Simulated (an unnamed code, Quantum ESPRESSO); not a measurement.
# Gate doping of 2H-WSTe, 1 layer, part 2 of 7

Aim: where the induced charge goes and how the bands change when 2H-WSTe, 1 layer is doped by a gate.

Quantum ESPRESSO 7.5; plane-wave DFT, PBE, PseudoDojo norm-conserving pseudopotentials; geometry by the unnamed code with PAW datasets.

So far: The starting structure; Geometry from the unnamed code.

### 3. Self-consistent run: neutral sheet, no gate

The neutral sheet is the reference for densities and bands.

Level of this step: plane-wave DFT, PBE, PseudoDojo norm-conserving pseudopotentials (Quantum ESPRESSO 7.5).

Contents of g0.in:

```
&control
  prefix = 'g0'
  outdir = './out'
  pseudo_dir = './pseudo'
  calculation = 'scf'
  tprnfor = .true.
  tefield = .true.
  dipfield = .true.
/
&system
  ibrav = 0
  nat = 3
  ntyp = 3
  ecutwfc = 68
  ecutrho = 272
  occupations = 'smearing'
  smearing = 'fd'
  degauss = 0.004
  edir = 3
  emaxpos = 0.213561
  eopreg = 0.01
  eamp = 0.0
  nbnd = 24
/
&electrons
  conv_thr = 1e-07
  mixing_beta = 0.4
  electron_maxstep = 120
  mixing_mode = 'local-TF'
/
ATOMIC_SPECIES
  Te  127.6000  Te.dojo-sr-pbe-0.4.1-standard.upf
  W   183.8400  W.dojo-sr-pbe-0.4.1-standard.upf
  S   32.0600  S.dojo-sr-pbe-0.4.1-standard.upf
CELL_PARAMETERS angstrom
  3.36667278969681 0.00000000000000 0.00000000000000
  -1.68333639484840 2.91562416210726 0.00000000000000
  0.00000000000000 0.00000000000000 25.71365019120000
ATOMIC_POSITIONS crystal
  Te  0.333333333333 0.666666666667 0.434353272952
  W   -0.000000000000 -0.000000000000 0.508690661139
  S   0.333333333333 0.666666666667 0.566262548509
K_POINTS automatic
  12 12 1 0 0 0
```

Command:

```
$ OMP_NUM_THREADS=1 mpirun -n 4 pw.x -nk 4 -in g0.in > g0.out
```

Log:

```text
Program PWSCF v.7.5 starts
[citation notice left out]

     Parallel version (MPI & OpenMP), running on       4 processor cores
     Number of MPI processes:                 4
     Threads/MPI process:                     1

     MPI processes distributed on     1 nodes
[...]
Current dimensions of program PWSCF are:
     Max number of different atomic species (ntypx) = 10
     Max number of k-points (npk) =  40000
     Max angular momentum in pseudopotentials (lmaxx) =  4
     Presently no symmetry can be used with electric field

     K-points division:     npool     =       4
     Subspace diagonalization in iterative solution of the eigenvalue problem:
     a serial algorithm will be used

     G-vector sticks info
     --------------------
     sticks:   dense  smooth     PW     G-vecs:    dense   smooth      PW
     Sum         757     757    241               128919   128919   22691

     Using Slab Decomposition

     bravais-lattice index     =            0
     lattice parameter (alat)  =       6.3621  a.u.
     unit-cell volume          =    1703.3064 (a.u.)^3
     number of atoms/cell      =            3
     number of atomic types    =            3
     number of electrons       =        36.00
     number of Kohn-Sham states=           24
     kinetic-energy cutoff     =      68.0000  Ry
     charge density cutoff     =     272.0000  Ry
     scf convergence threshold =      1.0E-07
     mixing beta               =       0.4000
     number of iterations used =            8  local-TF  mixing
     Exchange-correlation= PBE
                           (   1   4   3   4   0   0   0)

     celldm(1)=   6.362090  celldm(2)=   0.000000  celldm(3)=   0.000000
     celldm(4)=   0.000000  celldm(5)=   0.000000  celldm(6)=   0.000000

     crystal axes: (cart. coord. in units of alat)
               a(1) = (   1.000000   0.000000   0.000000 )
               a(2) = (  -0.500000   0.866025   0.000000 )
               a(3) = (   0.000000   0.000000   7.637704 )

     reciprocal axes: (cart. coord. in units 2 pi/alat)
               b(1) = (  1.000000  0.577350 -0.000000 )
               b(2) = (  0.000000  1.154701  0.000000 )
               b(3) = (  0.000000 -0.000000  0.130929 )

     PseudoPot. # 1 for Te read from file:
     ./pseudo/Te.dojo-sr-pbe-0.4.1-standard.upf
     Pseudo is Norm-conserving + core correction, Zval = 16.0
     Generated using ONCVPSP code by D. R. Hamann
     Using radial grid of 1294 points,  6 beta functions with:
                l(1) =   0
                l(2) =   0
                l(3) =   1
                l(4) =   1
                l(5) =   2
                l(6) =   2

     PseudoPot. # 2 for W  read from file:
     ./pseudo/W.dojo-sr-pbe-0.4.1-standard.upf
     Pseudo is Norm-conserving + core correction, Zval = 14.0
     Generated using ONCVPSP code by D. R. Hamann
     Using radial grid of 1396 points,  8 beta functions with:
                l(1) =   0
                l(2) =   0
                l(3) =   1
                l(4) =   1
                l(5) =   2
                l(6) =   2
                l(7) =   3
                l(8) =   3

     PseudoPot. # 3 for S  read from file:
     ./pseudo/S.dojo-sr-pbe-0.4.1-standard.upf
     Pseudo is Norm-conserving + core correction, Zval =  6.0
     Generated using ONCVPSP code by D. R. Hamann
     Using radial grid of 1146 points,  6 beta functions with:
                l(1) =   0
                l(2) =   0
                l(3) =   1
                l(4) =   1
                l(5) =   2
                l(6) =   2

     atomic species   valence    mass     pseudopotential
     Te               16.00   127.60000     Te( 1.00)
     W                14.00   183.84000     W ( 1.00)
     S                 6.00    32.06000     S ( 1.00)

     No symmetry found

   Cartesian axes

     site n.     atom                  positions (alat units)
         1        Te     tau(   1) = (  -0.0000000   0.5773503   3.3174617  )
         2        W      tau(   2) = (   0.0000000   0.0000000   3.8852287  )
         3        S      tau(   3) = (  -0.0000000   0.5773503   4.3249457  )

     number of k points=    74  Fermi-Dirac smearing, width (Ry)=  0.0040
                       cart. coord. in units 2pi/alat
        k(    1) = (   0.0000000   0.0000000   0.0000000), wk =   0.0138889
        k(    2) = (   0.0000000   0.0962250   0.0000000), wk =   0.0277778
        k(    3) = (   0.0000000   0.1924501   0.0000000), wk =   0.0277778
        k(    4) = (   0.0000000   0.2886751   0.0000000), wk =   0.0277778
        k(    5) = (   0.0000000   0.3849002   0.0000000), wk =   0.0277778
        k(    6) = (   0.0000000   0.4811252   0.0000000), wk =   0.0277778
        k(    7) = (   0.0000000  -0.5773503   0.0000000), wk =   0.0138889
        k(    8) = (   0.0833333   0.0481125   0.0000000), wk =   0.0277778
        k(    9) = (   0.0833333   0.1443376   0.0000000), wk =   0.0277778
        k(   10) = (   0.0833333   0.2405626   0.0000000), wk =   0.0277778
[...]
k(   74) = (  -0.5000000  -0.8660254   0.0000000), wk =   0.0138889

     Dense  grid:   128919 G-vectors     FFT dimensions: (  36,  36, 256)

     Initial potential from superposition of free atoms

     starting charge      35.9992, renormalised to      36.0000

     negative rho (up, down):  9.002E-05 0.000E+00

     Adding external electric field

     Computed dipole along edir(3) :
        Dipole                0.0002 Ry au,          0.0005 Debye
        Dipole field          0.0000 Ry au,

        Potential amp.       -0.0001 Ry
        Total length         48.1058 bohr

     Starting wfcs are   23 randomized atomic wfcs +    1 random wfcs

     Self-consistent Calculation

     iteration #  1     ecut=    68.00 Ry     beta= 0.40
     Davidson diagonalization with overlap
     ethr =  1.00E-02,  avg # of iterations =  4.8

     Threshold (ethr) on eigenvalues was too large:
     Diagonalizing with lowered threshold

     Davidson diagonalization with overlap
     ethr =  6.11E-04,  avg # of iterations =  1.5

     negative rho (up, down):  2.340E-08 0.000E+00

     Adding external electric field

     Computed dipole along edir(3) :
        Dipole               -0.0348 Ry au,         -0.0885 Debye
        Dipole field         -0.0003 Ry au,

[...]
total energy              =    -383.57531384 Ry
     estimated scf accuracy    <       0.00100384 Ry

     iteration #  8     ecut=    68.00 Ry     beta= 0.40
[...]
Dipole               -0.2792 Ry au,         -0.7097 Debye
[...]
total energy              =    -383.57518962 Ry
     estimated scf accuracy    <       0.00064225 Ry

     iteration #  9     ecut=    68.00 Ry     beta= 0.40
[...]
Dipole               -0.2379 Ry au,         -0.6046 Debye
[...]
total energy              =    -383.57511616 Ry
     estimated scf accuracy    <       0.00043388 Ry

     iteration # 10     ecut=    68.00 Ry     beta= 0.40
[...]
negative rho (up, down):  5.751E-04 0.000E+00

[...]
Dipole               -0.1739 Ry au,         -0.4420 Debye
[...]
total energy              =    -383.57498404 Ry
     estimated scf accuracy    <       0.00039701 Ry

     iteration # 11     ecut=    68.00 Ry     beta= 0.40
[...]
negative rho (up, down):  5.385E-04 0.000E+00

[...]
Dipole               -0.1710 Ry au,         -0.4346 Debye
[...]
total energy              =    -383.57500634 Ry
     estimated scf accuracy    <       0.00007458 Ry

     iteration # 12     ecut=    68.00 Ry     beta= 0.40
[...]
negative rho (up, down):  7.940E-04 0.000E+00

[...]
Dipole               -0.1490 Ry au,         -0.3788 Debye
[...]
total energy              =    -383.57501162 Ry
     estimated scf accuracy    <       0.00004770 Ry

     iteration # 13     ecut=    68.00 Ry     beta= 0.40
[...]
negative rho (up, down):  6.195E-04 0.000E+00

[...]
Dipole               -0.1448 Ry au,         -0.3681 Debye
[...]
total energy              =    -383.57501432 Ry
     estimated scf accuracy    <       0.00000635 Ry

     iteration # 14     ecut=    68.00 Ry     beta= 0.40
[...]
negative rho (up, down):  3.065E-04 0.000E+00

[...]
Dipole               -0.1426 Ry au,         -0.3625 Debye
[...]
total energy              =    -383.57501051 Ry
     estimated scf accuracy    <       0.00000393 Ry

     iteration # 15     ecut=    68.00 Ry     beta= 0.40
[...]
negative rho (up, down):  2.605E-04 0.000E+00

[...]
Dipole               -0.1423 Ry au,         -0.3616 Debye
[...]
total energy              =    -383.57501157 Ry
     estimated scf accuracy    <       0.00000083 Ry

     iteration # 16     ecut=    68.00 Ry     beta= 0.40
[...]
negative rho (up, down):  1.131E-04 0.000E+00

[...]
Dipole               -0.1415 Ry au,         -0.3596 Debye
[...]
total energy              =    -383.57501174 Ry
     estimated scf accuracy    <       0.00000026 Ry

     iteration # 17     ecut=    68.00 Ry     beta= 0.40
[...]
negative rho (up, down):  7.079E-05 0.000E+00

[...]
Dipole               -0.1417 Ry au,         -0.3603 Debye
[...]
total energy              =    -383.57501153 Ry
     estimated scf accuracy    <       0.00000018 Ry

     iteration # 18     ecut=    68.00 Ry     beta= 0.40
[...]
Dipole               -0.1423 Ry au,         -0.3618 Debye
[...]
End of self-consistent calculation

          k = 0.0000 0.0000 0.0000 ( 16201 PWs)   bands (ev):

   -75.0752 -39.3003 -39.2021 -39.2021 -37.8471 -37.8471 -37.7873 -37.7818
   -37.7818 -15.0182 -13.6566  -6.9535  -3.8309  -3.8309  -3.5911  -1.8580
    -1.8580  -0.8672   1.7335   1.7335   2.6750   2.6750   2.7425   4.0122

          k = 0.0000 0.0962 0.0000 ( 16201 PWs)   bands (ev):

   -75.0747 -39.2999 -39.2137 -39.2051 -37.8470 -37.8450 -37.7858 -37.7817
   -37.7816 -14.9197 -13.5916  -6.8344  -4.1759  -3.7894  -3.4688  -2.0585
    -1.9565  -0.9164   1.6163   1.8049   2.0607   2.5725   2.9610   4.3246

          k = 0.0000 0.1925 0.0000 ( 16183 PWs)   bands (ev):

   -75.0734 -39.2989 -39.2450 -39.2134 -37.8470 -37.8392 -37.7827 -37.7812
   -37.7803 -14.6433 -13.3961  -6.5034  -4.7498  -3.7258  -3.5843  -2.5261
    -2.1158  -1.1762   1.0777   1.7011   1.7096   2.6053   3.3384   4.8222

          k = 0.0000 0.2887 0.0000 ( 16132 PWs)   bands (ev):

   -75.0717 -39.3022 -39.2832 -39.2247 -37.8472 -37.8312 -37.7818 -37.7807
   -37.7746 -14.2528 -13.0650  -6.1031  -5.3151  -4.2467  -3.7742  -2.8881
    -2.1054  -1.6363   0.6382   1.3943   1.9827   2.8717   3.8839   5.2706

          k = 0.0000 0.3849 0.0000 ( 16110 PWs)   bands (ev):

   -75.0699 -39.3353 -39.2912 -39.2359 -37.8477 -37.8232 -37.7812 -37.7803
   -37.7682 -13.8607 -12.6000  -6.3114  -5.4529  -5.0410  -3.9370  -3.0534
    -1.9619  -1.9259   0.6769   1.1909   2.3495   3.0831   4.3615   4.8741

          k = 0.0000 0.4811 0.0000 ( 16128 PWs)   bands (ev):

   -75.0686 -39.3659 -39.2906 -39.2441 -37.8482 -37.8173 -37.7806 -37.7800
   -37.7634 -13.5835 -12.0969  -6.9935  -5.8873  -4.9940  -4.0885  -3.0916
    -1.9523  -1.7606   0.9479   1.1716   2.4234   3.1792   3.6581   5.1590

[...]
the Fermi energy is    -0.2716 ev

!    total energy              =    -383.57501144 Ry
     estimated scf accuracy    <       0.00000003 Ry
     smearing contrib. (-TS)   =      -0.00000010 Ry
     internal energy E=F+TS    =    -383.57501134 Ry

     The total energy is F=E-TS. E is the sum of the following terms:
     one-electron contribution =   -2610.63068523 Ry
     hartree contribution      =    1303.21787432 Ry
     xc contribution           =     -88.79807114 Ry
     ewald contribution        =    1012.63572126 Ry
     electric field correction =       0.00014945 Ry

     convergence has been achieved in  18 iterations

     Forces acting on atoms (cartesian axes, Ry/au):

     atom    1 type  1   force =    -0.00000014    0.00000006   -0.00286970
     atom    2 type  2   force =     0.00000009   -0.00000005    0.00276077
     atom    3 type  3   force =     0.00000005   -0.00000001    0.00010893

     Total force =     0.003984     Total SCF correction =     0.000493
     SCF correction compared to forces is large: reduce conv_thr to get better values

[...]
=------------------------------------------------------------------------------=
   JOB DONE.
=------------------------------------------------------------------------------=
[key lines of the parts left out:]
Dipole field         -0.0011 Ry au,
```

This step gave:

| Quantity | Value |
| --- | --- |
| free energy | -5218.8039 eV |
| Fermi energy | -0.2716 eV |
| dipole along the normal | -0.07532 e·Å |
| valence top, on the run's zero | -0.8672 eV |
| conduction bottom, on the run's zero | 0.3451 eV |
| gap by band count | 1.212 eV |

The run needed 18 iterations to bring the estimated error under 1e-07 Ry.

### 4. Density by pp.x

plot_num = 0 writes the valence density.

Contents of g0.rho.in:

```
&inputpp
  prefix = 'g0'
  outdir = './out'
  filplot = 'g0.rho.dat'
  plot_num = 0
/
```

Command:

```
$ OMP_NUM_THREADS=1 mpirun -n 4 pp.x -in g0.rho.in > g0.rho.out
```

Log:

```text
[banner, memory and clock lines left out]
Program POST-PROC v.7.5 starts

          URL

     ./out/g0.save/

     IMPORTANT: XC functional enforced from input :
     Exchange-correlation= PBE
                           (   1   4   3   4   0   0   0)
     Any further DFT definition will be discarded
     Please, verify this is what you really want

     Adding external electric field

     Computed dipole along edir(3) :
        Dipole               -0.1423 Ry au,         -0.3618 Debye
        Dipole field         -0.0011 Ry au,

        Potential amp.        0.1010 Ry
        Total length         48.1058 bohr

     Calling punch_plot, plot_num =   0
     Writing data to file  g0.rho.dat
     Message from routine chdens:
     namelist plot not found or invalid, exiting
```

Hardware: 4 MPI ranks.

Numbers from this step:

* electrons by integration: 36.00 e

Mean over planes. Table of valence density, planar mean by z:

```tsv
z (Å)	valence density, planar mean (e/Å³)
6	1.5e-6
8	4.2e-4
10	0.112
12	0.392
14	0.493
16	0.0276
18	5.9e-5
```

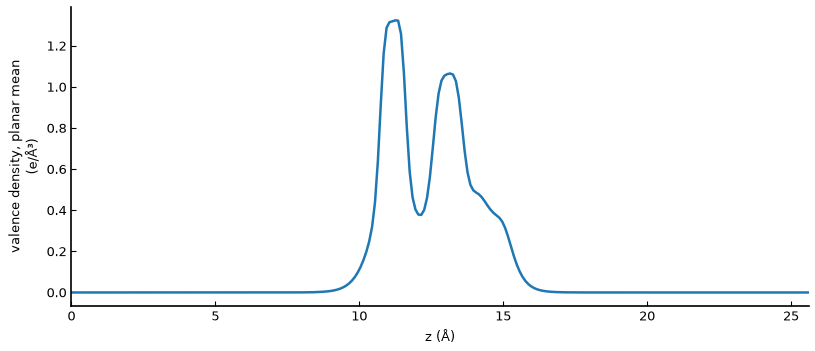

Valence density, planar mean, plotted against z.

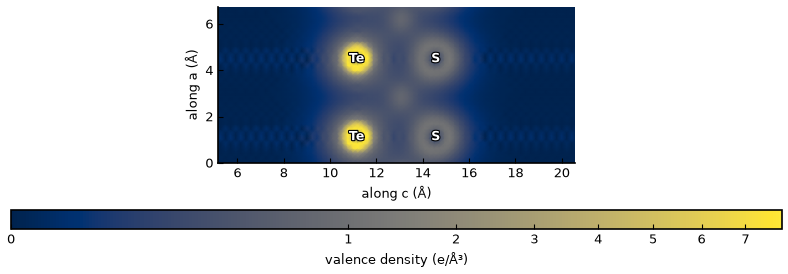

Valence density in the ca plane at fractional y = 0.667, with atoms of Te and S within 0.2 Å of it. It is the smooth field of the valence electrons, not physical close to the nuclei. The colour scale is stretched toward low values. The far vacuum is left out of the map.

### 5. Potential by pp.x

The neutral sheet's potential is written as the reference.

Contents of g0.pot.in:

```
&inputpp
  prefix = 'g0'
  outdir = './out'
  filplot = 'g0.pot.dat'
  plot_num = 11
/
```

Command:

```
$ OMP_NUM_THREADS=1 mpirun -n 4 pp.x -in g0.pot.in > g0.pot.out
```

Hardware: 4 MPI ranks.

(Part 2 of 7 ends here.)

[Logs are printed without paths, hosts, clocks, repeated set-up lines and the standing remarks that a program may print on its own settings, such as how far it seeks lower states.]

[Hosts, paths, dates, database ids (printed as entryN), source tags and the programs' standing remarks are cut or masked in the printed files.]

[Maps of the electrostatic potential energy from the unnamed code leave out the sawtooth potential of an applied field or a dipole correction, so their vacuum need not be flat; planar profiles and work functions include it.]
